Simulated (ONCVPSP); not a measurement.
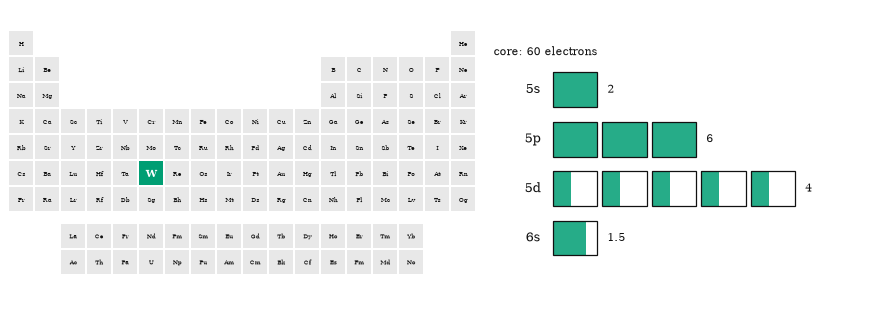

*Left, the place of tungsten in the periodic table; right, the valence shells of the reference configuration: a box for each of the 2l + 1 orbitals, shaded by the share of the shell that is filled, with the electron count at the right.*

Pseudopotential generation, with input and output: W

Tungsten (W, Z = 74), core [Kr] 4d10 4f14, reference valence 5s2 5p6 5d4 6s1.5 (an ion of charge +0.5), valence charge 14. Computed at this level: ONCV potential, PBE, scalar-relativistic, made with ONCVPSP 4.0.1.

## The input
```
# ATOM AND REFERENCE CONFIGURATION
# atsym  z   nc   nv     iexc    psfile
  W 74.00   10    4        4      upf
#
#   n    l    f
    1    0    2.00
    2    0    2.00
    2    1    6.00
    3    0    2.00
    3    1    6.00
    3    2   10.00
    4    0    2.00
    4    1    6.00
    4    2   10.00
    4    3   14.00
    5    0    2.00
    5    1    6.00
    5    2    4.00
    6    0    1.50
#
# PSEUDOPOTENTIAL AND OPTIMIZATION
# lmax
    2
#
#   l,   rc,      ep,       ncon, nbas, qcut
    0    1.90    0.00    4    7    5.20
    1    1.30    0.00    4    8    7.20
    2    2.85    0.00    3    7    6.30
#
# LOCAL POTENTIAL
# lloc, lpopt,  rc(5),   dvloc0
    4    5    1.05    6.00
#
# VANDERBILT-KLEINMAN-BYLANDER PROJECTORs
# l, nproj, debl
    0    2    3.60
    1    2    1.70
    2    2    1.00
#
# MODEL CORE CHARGE
# icmod, fcfact, rcfact
    3    3.75    1.45
#
# LOG DERIVATIVE ANALYSIS
# epsh1, epsh2, depsh
   -5.00    5.00    0.04
#
# OUTPUT GRID
# rlmax, drl
    6.00    0.01
#
# TEST CONFIGURATIONS
# ncnf
    4
# nvcnf
#   n    l    f
    4
    5    0    2.00
    5    1    6.00
    5    2    4.00
    6    0    2.00
#
    4
    5    0    2.00
    5    1    6.00
    5    2    4.00
    6    0    1.00
#
    4
    5    0    2.00
    5    1    6.00
    5    2    4.00
    6    0    0.00
#
    4
    5    0    2.00
    5    1    5.00
    5    2    4.00
    6    0    2.00
#
```

Hardware: 1 CPU thread, shared host.

Command:
```bash
oncvpsp.x < W.dat > W.out
```

## The program's output (extracts)
```
ONCVPSP  (Optimized Norm-Conservinng Vanderbilt PSeudopotential)
scalar-relativistic version 4.0.1

#   n    l    f        energy (Ha)
    1    0    2.00    -2.5541491E+03
    2    0    2.00    -4.4094424E+02
    2    1    6.00    -3.8560046E+02
    3    0    2.00    -1.0165411E+02
    3    1    6.00    -8.5267644E+01
    3    2   10.00    -6.6434184E+01
    4    0    2.00    -2.1075977E+01
    4    1    6.00    -1.5702018E+01
    4    2   10.00    -8.8939994E+00
    4    3   14.00    -1.3521661E+00
    5    0    2.00    -3.0379199E+00
    5    1    6.00    -1.7202348E+00
    5    2    4.00    -2.9311719E-01
    6    0    1.50    -3.2547335E-01

Reference configufation results
  iterations    29
  all-electron total energy (Ha)   -1.61423799D+04

Begin loop to  construct optimized pseudo wave functions
and semi-local pseudopoentials for all angular momenta

Calculating optimized projector #   1

 for l=   0

    Fraction of norm inside rc  0.977585
    Optimizing pswf for qcut=   5.21 a_B^-1,  ecut=  13.55 Ha
    Residual kinetic energy error=  1.26D-04 Ha

    Energy error per electron        Cutoff
         Ha          eV             Ha
         0.01000     0.27211        4.74
         0.00100     0.02721        9.97
         0.00010     0.00272       14.82
         0.00001     0.00027       34.81

Calculating optimized projector #   2

 for l=   0

    Fraction of norm inside rc  0.106880
    Optimizing pswf for qcut=   5.21 a_B^-1,  ecut=  13.55 Ha
    Residual kinetic energy error=  3.33D-04 Ha

    Energy error per electron        Cutoff
         Ha          eV             Ha
         0.01000     0.27211        4.26
         0.00100     0.02721       11.23
         0.00010     0.00272       23.31
         0.00001     0.00027       45.21

WARNING wellstate: negative energy specified for n= 6 l=  1
WARNING scattering state with energy  0.25000000
WARNING will be used for the first projector

   Wellstate for l =  1  n =  6
     eigenvalue =   0.2500
     asymptotic potential =   0.7500
     half-point radius =  3.0406

Calculating optimized projector #   1

 for l=   1

    Fraction of norm inside rc  0.592967
    Optimizing pswf for qcut=   7.18 a_B^-1,  ecut=  25.80 Ha
    Residual kinetic energy error=  1.70D-03 Ha

    Energy error per electron        Cutoff
         Ha          eV             Ha
         0.01000     0.27211       19.79
         0.00100     0.02721       33.77
         0.00010     0.00272      111.57
         0.00001     0.00027      130.85

Calculating optimized projector #   2

 for l=   1

    Fraction of norm inside rc  0.081392
    Optimizing pswf for qcut=   7.18 a_B^-1,  ecut=  25.80 Ha
    Residual kinetic energy error=  6.11D-04 Ha

    Energy error per electron        Cutoff
         Ha          eV             Ha
         0.01000     0.27211       15.10
         0.00100     0.02721       24.32
         0.00010     0.00272       45.09
         0.00001     0.00027      114.39

   Wellstate for l =  2  n =  7
     eigenvalue =   0.7069
     asymptotic potential =   1.2069
     half-point radius =  6.4727

Calculating optimized projector #   1

 for l=   2

    Fraction of norm inside rc  0.843452
    Optimizing pswf for qcut=   6.30 a_B^-1,  ecut=  19.87 Ha
    Residual kinetic energy error=  3.45D-09 Ha

    Energy error per electron        Cutoff
         Ha          eV             Ha
         0.01000     0.27211        8.99
         0.00100     0.02721       11.58
         0.00010     0.00272       13.75
         0.00001     0.00027       15.57

Calculating optimized projector #   2

 for l=   2

    Fraction of norm inside rc  0.155121
    Optimizing pswf for qcut=   6.30 a_B^-1,  ecut=  19.87 Ha
    Residual kinetic energy error=  1.24D-08 Ha

    Energy error per electron        Cutoff
         Ha          eV             Ha
         0.01000     0.27211        8.61
         0.00100     0.02721       11.50
         0.00010     0.00272       13.89
         0.00001     0.00027       15.82

Construct Vanderbilt / Kleinmman-Bylander projectors

B matrix Hermiticity error, ll=   0
   1   2    3.7494E-04

  Orthonormal projector coefficients  9.5299E+00  1.8093E+00

B matrix Hermiticity error, ll=   1
   1   2    3.0554E-04

  Orthonormal projector coefficients  9.9153E+00  2.0434E+00

B matrix Hermiticity error, ll=   2
   1   2   -6.6263E-05

  Orthonormal projector coefficients  3.7100E+00 -5.5746E-01

Model core correction analysis
  based on d2Exc/dn_idn_j

d2excae - all-electron derivatives

   -2.859357D-02   -2.489608D-02   -1.086409D-02   -1.752737D-03
   -2.489608D-02   -2.503618D-02   -1.472375D-02   -2.870091D-03
   -1.086406D-02   -1.472371D-02   -1.880481D-02   -1.424707D-02
   -1.752539D-03   -2.869484D-03   -1.424471D-02   -2.728566D-02

d2excps - pseudofunction derivatives with no core correction

   -5.639369D-02   -3.303756D-02   -1.166453D-02   -4.438511D-03
   -3.303739D-02   -3.254735D-02   -1.647048D-02   -3.392524D-03
   -1.166428D-02   -1.647047D-02   -2.032773D-02   -1.456370D-02
   -4.441213D-03   -3.391924D-03   -1.456130D-02   -2.767616D-02

rms 2nd derivative error    7.853633E-03

rmatch, rhocmatch    0.9527    9.7086

Teter function model core charge with specified parameters

d2excps - pseudofunction derivatives with core correction

   -2.968501D-02   -2.229603D-02   -9.376503D-03   -2.276461D-03
   -2.229592D-02   -2.484531D-02   -1.447618D-02   -2.835460D-03
   -9.376376D-03   -1.447611D-02   -1.953619D-02   -1.442938D-02
   -2.276283D-03   -2.834848D-03   -1.442692D-02   -2.740720D-02

rms 2nd derivative error    1.130946E-03

Pseudoatom total energy  -68.472871

Diagnostic tests using Vanderbilt-Kleinman-Bylander pseudopotentials
  1 or more projectors used as specified by nproj input data

   l    rcore       rmatch      e in        delta e   norm test  slope test

   0   1.9067855   1.9646796  -3.0379199   0.0000023   1.0002096   1.0001916
   0   1.9067855   1.9646796  -0.3254734   0.0000023   1.0000340   1.0000276

   1   1.3002626   1.3397414  -1.7202348  -0.0000203   1.0001628   1.0001996
   1   1.3002626   1.3397414   0.2500000   0.0000047   1.0004362   1.0004362

   2   2.8639440   2.9508996  -0.2931172  -0.0000011   1.0000597   1.0000621
   2   2.8639440   2.9508996   0.7068828   0.0000050   1.0000982   1.0000982

 Testing for bound ghosts
   n   l    E NL Schr. Eq   E Basis Diag.   E Cutoff

   1   0       -3.037918       -3.037838     52.61
   2   0       -0.325471       -0.305730     52.61

   2   1       -1.720255       -1.719591    178.70

   3   2       -0.293118       -0.293005     31.56

 Testing for highly-localized positive-energy ghosts
       l    <radius>/rc     E Basis Diag.   E Cutoff

       0        0.892846        3.454128     52.61  WARNING - GHOST(+)

Test configuration 0

   n   l     f        eae           eps        diff
   1   0  2.0000-2554.14912929
   2   0  2.0000 -440.94424339
   2   1  6.0000 -385.60045965
   3   0  2.0000 -101.65411103
   3   1  6.0000  -85.26764435
   3   2 10.0000  -66.43418411
   4   0  2.0000  -21.07597664
   4   1  6.0000  -15.70201826
   4   2 10.0000   -8.89399939
   4   3 14.0000   -1.35216610
   5   0  2.0000   -3.03791994   -3.03791762    2.31D-06
   5   1  6.0000   -1.72023476   -1.72025501   -2.03D-05
   5   2  4.0000   -0.29311719   -0.29311833   -1.14D-06
   6   0  1.5000   -0.32547335   -0.32547108    2.27D-06

    Total energies and differences
      AE_ref= -1.61423799D+04  AE_tst= -1.61423799D+04  dif=  0.00D+00
      PS_ref= -6.84728707D+01  PS_tst= -6.84728707D+01  dif= -8.67D-13
      PSP excitation error=  8.67D-13

Test configuration 1

   n   l     f        eae           eps        diff
   1   0  2.0000-2554.01648257
   2   0  2.0000 -440.81249975
   2   1  6.0000 -385.46869021
   3   0  2.0000 -101.52222840
   3   1  6.0000  -85.13576036
   3   2 10.0000  -66.30236720
   4   0  2.0000  -20.94403960
   4   1  6.0000  -15.57010256
   4   2 10.0000   -8.76214472
   4   3 14.0000   -1.22032709
   5   0  2.0000   -2.90589091   -2.90477678    1.11D-03
   5   1  6.0000   -1.58764932   -1.58746884    1.80D-04
   5   2  4.0000   -0.16464925   -0.16465380   -4.55D-06
   6   0  2.0000   -0.20995059   -0.20993108    1.95D-05

    Total energies and differences
      AE_ref= -1.61423799D+04  AE_tst= -1.61425134D+04  dif= -1.33D-01
      PS_ref= -6.84728707D+01  PS_tst= -6.86064129D+01  dif= -1.34D-01
      PSP excitation error=  4.44D-05

Test configuration 2

   n   l     f        eae           eps        diff
   1   0  2.0000-2554.29339267
   2   0  2.0000 -441.08744223
   2   1  6.0000 -385.74369191
   3   0  2.0000 -101.79738334
   3   1  6.0000  -85.41091876
   3   2 10.0000  -66.57739252
   4   0  2.0000  -21.21929772
   4   1  6.0000  -15.84531711
   4   2 10.0000   -9.03722917
   4   3 14.0000   -1.49534176
   5   0  2.0000   -3.18114191   -3.18260342   -1.46D-03
   5   1  6.0000   -1.86379527   -1.86414026   -3.45D-04
   5   2  4.0000   -0.43098130   -0.43099382   -1.25D-05
   6   0  1.0000   -0.44766545   -0.44772116   -5.57D-05

    Total energies and differences
      AE_ref= -1.61423799D+04  AE_tst= -1.61421869D+04  dif=  1.93D-01
      PS_ref= -6.84728707D+01  PS_tst= -6.82798270D+01  dif=  1.93D-01
      PSP excitation error= -7.95D-05

Test configuration 3

   n   l     f        eae           eps        diff
   1   0  2.0000-2554.61257383
   2   0  2.0000 -441.40399517
   2   1  6.0000 -386.06033646
   3   0  2.0000 -102.11383988
   3   1  6.0000  -85.72738216
   3   2 10.0000  -66.89373317
   4   0  2.0000  -21.53583630
   4   1  6.0000  -16.16181158
   4   2 10.0000   -9.35356450
   4   3 14.0000   -1.81143461
   5   0  2.0000   -3.49679521   -3.50245155   -5.66D-03
   5   1  6.0000   -2.17922323   -2.18072557   -1.50D-03
   5   2  4.0000   -0.73062511   -0.73075129   -1.26D-04

    Total energies and differences
      AE_ref= -1.61423799D+04  AE_tst= -1.61416107D+04  dif=  7.69D-01
      PS_ref= -6.84728707D+01  PS_tst= -6.77032286D+01  dif=  7.70D-01
      PSP excitation error= -4.54D-04

Test configuration 4

   n   l     f        eae           eps        diff
   1   0  2.0000-2554.53159403
   2   0  2.0000 -441.31052872
   2   1  6.0000 -385.96832335
   3   0  2.0000 -102.01138813
   3   1  6.0000  -85.62513405
   3   2 10.0000  -66.79179464
   4   0  2.0000  -21.43396303
   4   1  6.0000  -16.06050178
   4   2 10.0000   -9.25233696
   4   3 14.0000   -1.70551182
   5   0  2.0000   -3.36502560   -3.38185921   -1.68D-02
   5   1  5.0000   -2.02729124   -2.03531782   -8.03D-03
   5   2  4.0000   -0.53582316   -0.53595206   -1.29D-04
   6   0  2.0000   -0.49517553   -0.49583202   -6.56D-04

    Total energies and differences
      AE_ref= -1.61423799D+04  AE_tst= -1.61407148D+04  dif=  1.67D+00
      PS_ref= -6.84728707D+01  PS_tst= -6.68021561D+01  dif=  1.67D+00
      PSP excitation error= -5.64D-03
```

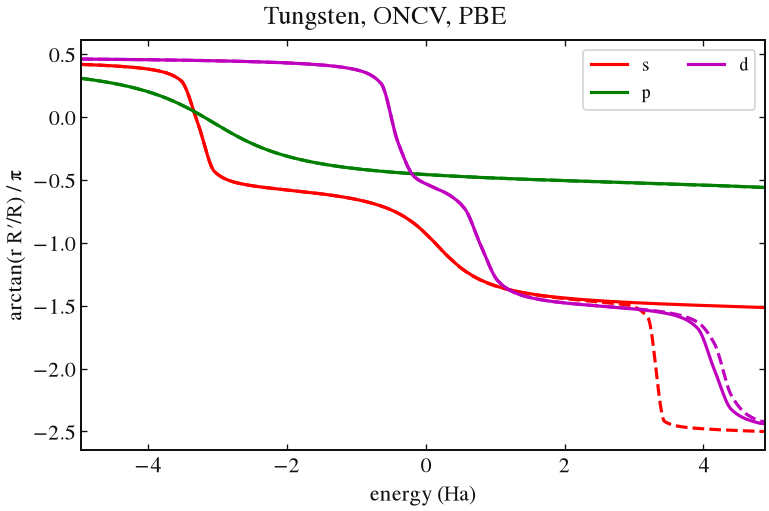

*Unwrapped phase arctan(r R′/R) in units of π against energy, all-electron (solid) and pseudo (dashed); the pseudo phase is matched to the all-electron one at the reference energy. Here R(r) is the radial function. A near-vertical step is a level narrower than the spacing of the points behind the curves. Not drawn: f: not judged.*

- Ghost states: Going away from the reference energies, the phases part by more than π/2 in: s at about 3.3 Ha (above its reference energy, pseudo phase lower, at the flagged ghost). Such a step is either a state that only one of the two atoms has or an ordinary level shifted in energy. The separate test gives: no bound ghost flagged; GHOST(+) flagged for s at 94.0 eV.
- Range over which the phases agree within 0.05 rad: s: up to about 2.8 Ha; p: over the whole range drawn; d: up to about 3.7 Ha.

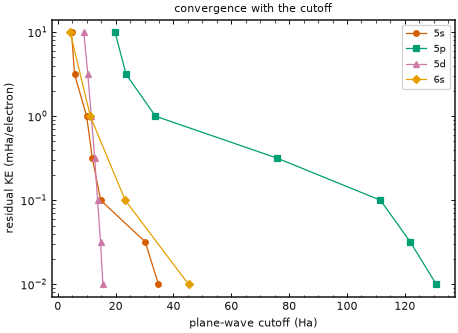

*Residual kinetic energy of the pseudo-waves (the first of each channel, and further valence shells) beyond the plane-wave cutoff, as the generator prints it.*

- Cutoffs for the occupied states: 34 Ha for 1 mHa and 112 Ha for 0.1 mHa per electron. The first is set by 5p.
- Hardest wave at 1 mHa per electron: 5p, with rc = 1.30 bohr and qcut = 7.2 1/bohr. The optimisation minimises, but can't always remove, the kinetic energy above qcut²/2 = 25.9 Ha, and a larger rc would as a rule soften the wave at some cost in transferability.
- Cutoffs for 1 mHa per electron: 5p: 34 Ha; 5d: 12 Ha; 6s: 11 Ha; 5s: 10.0 Ha.

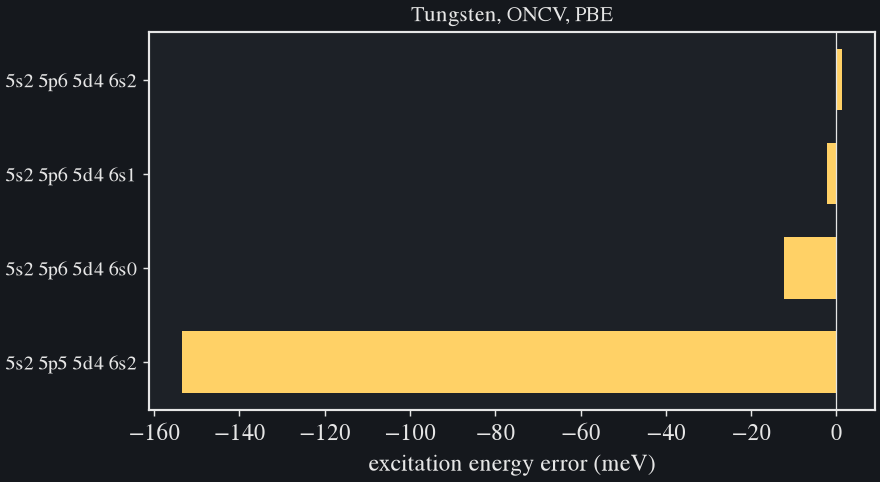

*Errors, all-electron minus pseudo, of the energies of valence configurations relative to the unpolarised reference 5s2 5p6 5d4 6s1.5.*

- Worst configuration: 5s2 5p5 5d4 6s2 (charge +1): the error is -153 meV on an all-electron energy of +45.31 eV relative to the reference, or 0.34 %.
- Errors in meV: 5s2 5p6 5d4 6s2: +1.2; 5s2 5p6 5d4 6s1: -2.2; 5s2 5p6 5d4 6s0: -12; 5s2 5p5 5d4 6s2: -153.
- Configurations within 10 meV and within 50 meV: 2 and 3 of 4.

## Summary

- outcome: generated, with a spurious state above the valence levels
- cutoffs needed: 34 Ha and 112 Ha (the cutoffs at which the residual kinetic energy of the hardest occupied pseudo-wave falls to 1 and 0.1 mHa per electron)
- ghost test: no bound ghost flagged; GHOST(+) flagged for s at 94.0 eV
- largest excitation error: -153 meV (all-electron minus pseudo) for 5s2 5p5 5d4 6s2, out of 4 test configurations
- rms error of d²Exc/dni dnj: 7.85 mHa without and 1.13 mHa with the model core
- clearest signs, in the scattering phases, of states that the all-electron atom lacks: s near 3.5 Ha
- range over which the phases arctan(r R′/R) at the test radius agree within 0.05 rad (a looser test near the poles than one of phase shifts): s: up to about 2.8 Ha; p: over the whole range computed; d: up to about 3.7 Ha; f: not judged, local potential alone
- wall time: 3.9 s

## Remarks

The scattering phases show an s state near 3.5 Ha, 3.8 Ha above the channel's reference energy, that the all-electron atom lacks; it spoils states at that energy. Warnings of the program, in the generation or the tests: wellstate: negative energy specified for n= 6 l= 1.
